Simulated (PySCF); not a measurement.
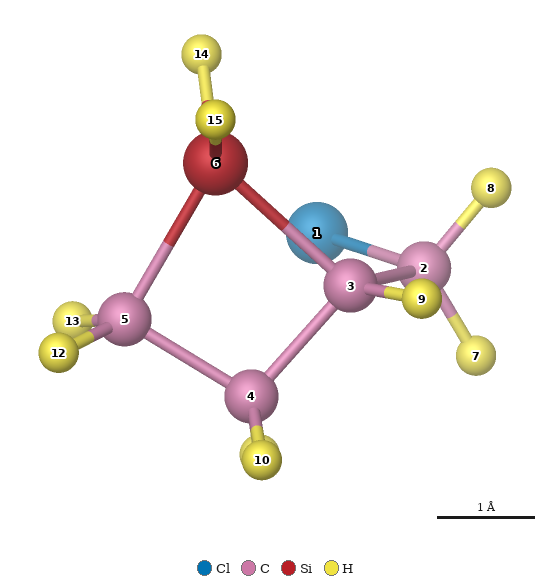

Fig. 1: The input geometry (ball-and-stick view, seen at an oblique angle; atoms are numbered from 1 in the order of the input). Bond lengths as drawn: C–C 1.51 to 1.55 Å, C–Cl 1.78 Å, C–H 1.09 Å, C–Si 1.91 to 1.93 Å and H–Si 1.46 to 1.47 Å.

# NMR shielding calculation of C₄H₉ClSi

C₄H₉ClSi, computed with GIAO PBE0/pcSseg-1 NMR shielding, non-relativistic, gas phase (PySCF 2.14.0).

The geometry comes from this level: GFN2-xTB. Figures and captions count atoms from 1; the log counts them from 0 in places.

Input file
```
{"job": {"kind": "nmr", "xc": "PBE0", "basis": "pcSseg-1", "pop": true}, "charge": 0, "multiplicity": 1}
Cl     1.528007    -0.306491    -1.854125
C      1.774538     0.380526    -0.226428
C      0.469968     0.433945     0.533683
C     -0.184301    -0.951071     0.736609
C     -1.428329    -0.807177    -0.164913
Si    -1.071090     1.045866    -0.445476
H      2.512187    -0.257316     0.266327
H      2.193491     1.376931    -0.373129
H      0.675252     0.939083     1.480154
H     -0.460092    -1.109557     1.778235
H      0.466463    -1.769975     0.431660
H     -2.359230    -1.066480     0.333747
H     -1.359180    -1.420245    -1.060647
H     -0.867444     1.550960    -1.796904
H     -1.894653     1.968990     0.339295
```

The first line tells a small driver script what to run in PySCF; the rest is the geometry in Å.

Hardware: 1 CPU thread, shared host.

Run as:
```bash
OMP_NUM_THREADS=1 python <driver script> task.json out
```

Output
```
coarse grid: 13176 points
cycle   1  E = -906.9138346611  dE =  5.529e-01  |g| = 3.990e-01  |ddm| = 3.424e+00
cycle   2  E = -906.8900968484  dE =  2.374e-02  |g| = 5.047e-01  |ddm| = 8.929e-01
cycle   3  E = -906.9570473305  dE = -6.695e-02  |g| = 4.561e-02  |ddm| = 5.399e-01
cycle   4  E = -906.9575242018  dE = -4.769e-04  |g| = 1.682e-02  |ddm| = 7.561e-02
cycle   5  E = -906.9575827440  dE = -5.854e-05  |g| = 4.971e-03  |ddm| = 2.382e-02
cycle   6  E = -906.9575878776  dE = -5.134e-06  |g| = 1.845e-03  |ddm| = 5.922e-03
final grid: 116856 points
cycle   7  E = -906.9929260363  dE = -3.306e-05  |g| = 6.839e-03  |ddm| = 2.501e-02
cycle   8  E = -906.9929186579  dE =  7.378e-06  |g| = 8.446e-03  |ddm| = 1.372e-02
cycle   9  E = -906.9929369901  dE = -1.833e-05  |g| = 8.246e-04  |ddm| = 8.426e-03
cycle  10  E = -906.9929371336  dE = -1.435e-07  |g| = 1.683e-04  |ddm| = 1.090e-03
cycle  11  E = -906.9929371397  dE = -6.157e-09  |g| = 5.955e-05  |ddm| = 2.169e-04
cycle  12  E = -906.9929371406  dE = -8.545e-10  |g| = 1.453e-05  |ddm| = 6.454e-05
```

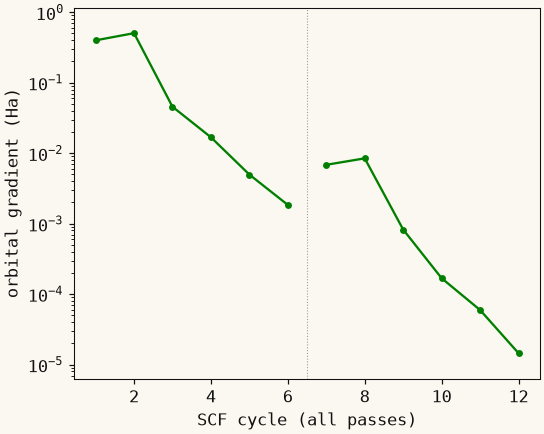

Fig. 2: Convergence of the self-consistent field: orbital gradient against the SCF cycle. The dotted line marks the change from a coarse to the final integration grid. The first 6 cycles use a coarse grid, the final grid takes over at cycle 7, and the field converges after 12 cycles in all.

```
converged SCF energy = -906.9929371406

GIAO shielding tensors (ppm)
atom      isotropic    diamagn.    paramagn.     s11        s22        s33       span
  0 Cl     880.945    1147.421    -266.477    719.066    851.831   1071.938    352.872
  1 C      131.107     243.982    -112.875    105.223    137.219    150.878     45.655
  2 C      154.653     251.554     -96.901    148.722    153.044    162.194     13.473
  3 C      158.645     248.807     -90.163    135.881    161.258    178.796     42.915
  4 C      178.499     251.526     -73.027    160.813    175.485    199.198     38.384
  5 Si     383.946     878.917    -494.971    348.571    368.699    434.569     85.999
  6 H       27.926      28.794      -0.867     21.536     27.227     35.016     13.479
  7 H       27.869      28.632      -0.764     21.792     27.184     34.630     12.839
  8 H       29.620      31.612      -1.992     24.789     28.812     35.259     10.470
  9 H       29.091      31.083      -1.992     24.862     27.543     34.868     10.005
 10 H       29.404      31.058      -1.654     26.041     27.936     34.233      8.192
 11 H       30.379      29.640       0.738     26.184     27.149     37.803     11.620
 12 H       29.953      29.886       0.067     26.105     28.612     35.143      9.037
 13 H       26.640      28.729      -2.090     22.732     26.159     31.027      8.294
 14 H       26.978      29.087      -2.109     24.308     24.636     31.991      7.683
```

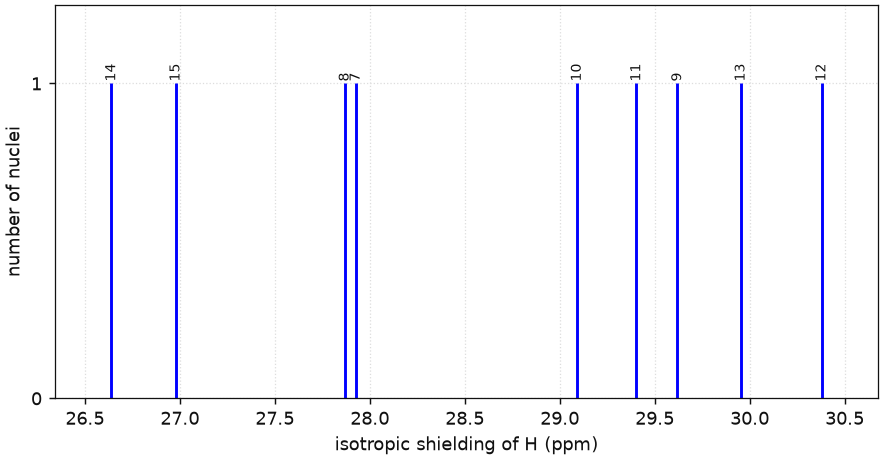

Fig. 3: Isotropic shieldings of the hydrogen nuclei in this fixed geometry, labelled by atom number; shielding grows to the right, so chemical shift grows to the left. The least shielded is H14 (26.6 ppm), the most shielded H12 (30.4 ppm).

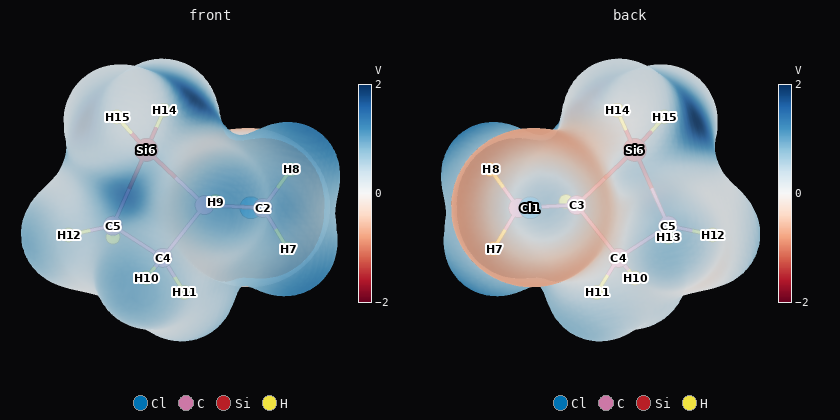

Fig. 4: The molecular electrostatic potential painted on the density surface at 0.004 e/bohr³, seen face on and from behind; the colour scale runs from red (negative) to blue (positive). A positive charge is drawn to the negative regions and a negative charge to the positive ones. Its dipole moment is 1.78 D.

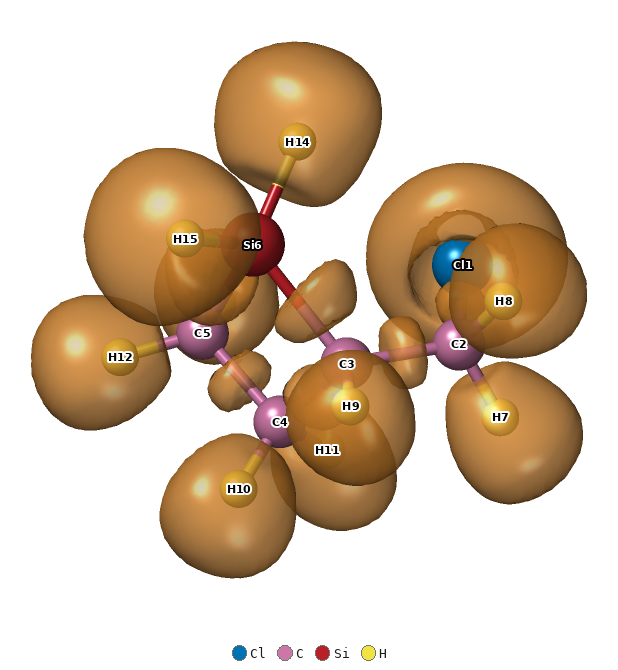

Fig. 5: Isosurface of the electron localisation function at 0.8 (orange), seen at a tilt. Core shells and regions of very low density are left out. Profiles from the grid: C–C (1.51 Å): the ELF peaks at about 0.95 between the atoms, which marks localised, shared-pair bonding.

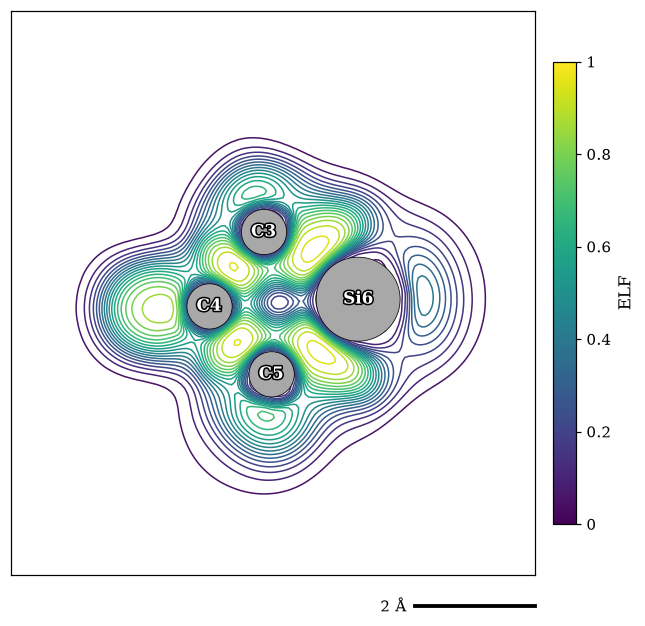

Fig. 6: Electron localisation function on the plane of atoms C3, Si6 and C5. Grey discs, where drawn, cover atomic cores. C–Si (1.91 Å): the ELF peaks at about 0.95 between the atoms (localised, shared-pair bonding).

Results in brief

| quantity | value |
| --- | --- |
| outcome | converged |
| total energy | −906.992937 hartree |
| HOMO | −7.90 eV |
| LUMO | 0.19 eV |
| dipole moment | 1.78 D |
| isotropic shielding, Cl | 880.9 ppm |
| isotropic shielding, C | 131.1 to 178.5 ppm |
| isotropic shielding, Si | 383.9 ppm |
| isotropic shielding, H | 26.6 to 30.4 ppm |
| wall time | 22 s |
| peak memory | 0.74 GiB |

Notes

Settings chosen away from the usual ones: PBE0/pcSseg-1.

Hardware: one thread of Arm Neoverse V2. The machine was shared with other jobs.
